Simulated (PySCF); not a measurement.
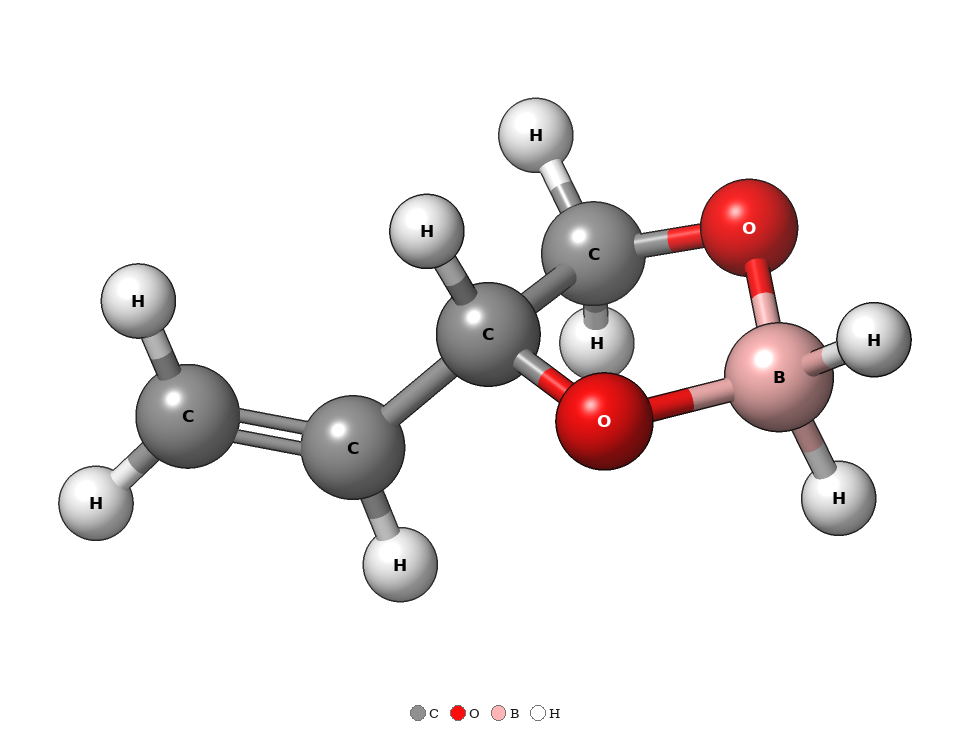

Charge −1, singlet. The computed structure is the end point of a PBE0-D3(BJ)/def2-SVP optimisation. No frequency run is at hand to confirm it as a minimum. Method: B3LYP/def2-SVPD in dimethylsulfoxide (IEF-PCM) (PySCF 2.14.0).

Give the HOMO energy (Kohn–Sham orbital) at this level.

−5.66 eV.

Give the mean static polarisability at this level.

111.9 bohr³.

Time and hardware: the TDDFT B3LYP/def2-SVPD run behind this (15 atoms in its input) needed 60 s of wall time on one thread (processor not recorded).
